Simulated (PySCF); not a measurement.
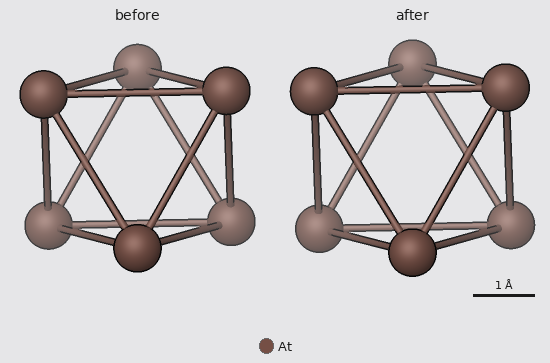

The structure of At$_{6}$ before (left) and after (right) a relaxation, at one scale.

Style: ball-and-stick. Shown from a free direction.

Level of theory: RKS BP86, At def2-SVP with ECP60; non-relativistic Hamiltonian with scalar-relativistic core potentials; density fitting in PySCF.

Input
```
mol = gto.M(atom='''
At     2.12100     0.00000     0.00000
At     0.00000     2.12100    -0.00000
At    -2.12100    -0.00000    -0.00000
At    -0.00000    -2.12100     0.00000
At    -0.00000     0.00000     2.12100
At     0.00000    -0.00000    -2.12100''',
    basis={'At': 'def2-SVP'},
    ecp={'At': 'def2-SVP'},
    charge=0, spin=0)
mf = dft.RKS(mol, xc='B88,P86')
mf.grids.atom_grid = (50, 194)  # f atoms: at least (60, 302), unpruned
mf = mf.density_fit()  # At def2-universal-JKFIT
mf.conv_tol = 1e-08; mf.max_cycle = 55
mf.kernel(dm0)
# quasi-Newton relaxation in Cartesian coordinates to a largest gradient under 0.00045 Eh/bohr, steps kept in the point group
```

Command:
```bash
OMP_NUM_THREADS=4 python run.py
```

> What changed between the two?

The relaxation stopped without meeting its thresholds, so the last structure isn't shown to be converged. The largest moves after the best rigid fit, 0.10 Å, are those of At1, At2, At3, At4, At5 and At6. Near-neighbour distances that change, for instance: At1–At2 3.000 → 3.145 Å. After 1 geometry step the energy has fallen by 304.7 kJ/mol. Largest force component: 6.6 eV/Å at the start, 3.9 eV/Å at the end.

Time and hardware: the PySCF run behind this (6 atoms in its input) lasted 4.5 min of wall time on 4 threads of Arm Neoverse N1. The host was shared with other jobs, which can slow a run.
